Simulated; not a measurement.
System: MoS2 (2H monolayer).

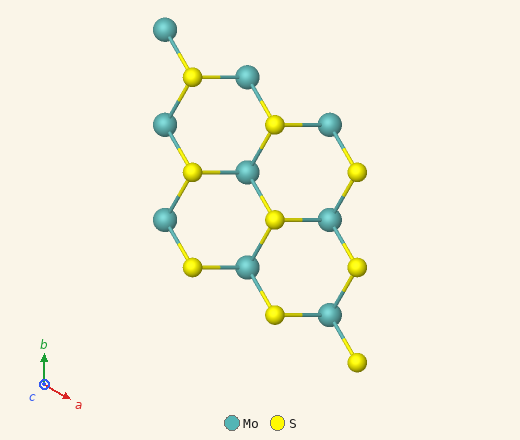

The structure (molybdenum teal, sulfur yellow). 3×3×1 cells are drawn.

The cell holds 3 atoms: 1 Mo and 2 S. Its edges and angles: a = 3.185 Å, b = 3.185 Å, c = 29.500 Å, α = 90.0°, β = 90.0°, γ = 120.0°. Vacuum lies along c.

```xyz
3
Lattice="3.1845 0.0000 0.0000 -1.5923 2.7579 0.0000 0.0000 0.0000 29.5000" Properties=species:S:1:pos:R:3
Mo    0.0000    1.8386   14.7500
S     1.5923    0.9193   16.3126
S     1.5923    0.9193   13.1874
```

The structure was relaxed with PBE. The runs that relaxed it are not among those shown. PAW set soft_2, made with PBE.

Gaps computed with an electronic-structure code without a self-energy: PBE 1.66 eV, PBE+SOC 1.60 eV, r2SCAN 1.74 eV, HSE06 2.13 eV and PBE0 2.78 eV.

Q: What gap should G0W0 on PBE give (12×12×1 mesh, 420 empty bands, screening to 80 eV, default PAW files)?

About 2.41 eV: on its mesh the run moves the gap from 1.66 eV by +0.75 eV. A band edge moves to another state on the way. Among the scalar-relativistic levels given, HSE06 is nearest (−0.28 eV). Spin-orbit coupling is not in that value; its −0.06 eV at the PBE level would bring it to about 2.35 eV. Bands and cutoff are finite, so the gap is not at the basis limit. The miss can reach some tenths of an eV and take either sign; the mesh is an error of its own. The many-body steps are scalar-relativistic: spin-orbit coupling is not in them.

Measured cost of this study's runs, whether or not they are used above (MoS2, 3 atoms), all on 1 × NVIDIA H100 80GB HBM3 (shared by up to 3 runs) with 3 threads of AMD EPYC 7R13 (Zen 3), shared host:

| run | level | k-mesh | cutoff | empty bands | screening cutoff | frequencies | wall time |
| --- | --- | --- | --- | --- | --- | --- | --- |
| SCF and bands | PBE | 9×9×1 | 420 eV | – | – | – | 10 s |
| G0W0 | PBE | 12×12×1 | 420 eV | 420 | 80 eV | contour deformation | 87 s |
| SCF and bands | HSE06 | 9×9×1 | 420 eV | – | – | – | 23 s |
| SCF and bands | PBE, spin-orbit | 9×9×1 | 420 eV | – | – | – | 8.4 s |
| SCF and bands | r2SCAN | 9×9×1 | 500 eV | – | – | – | 2.6 s |
| SCF and bands | PBE0 | 9×9×1 | 420 eV | – | – | – | 14 s |

[Paths, hosts, dates, memory and timing lines, banners, echoed tables and standing remarks are left out of the program output.]

[Logs are printed without paths, hosts, clocks, repeated set-up lines and the standing remarks that a program may print on its own settings, such as how far it seeks lower states.]

[Runs of the session that timed out or met a known fault of the program may be left out.]

[Cells called generated may have been cut or substituted from an entry of the Crystallography Open Database or the Materials Project.]

[Hosts, paths, dates, database ids (printed as entryN), source tags and the programs' standing remarks are cut or masked in the printed files.]
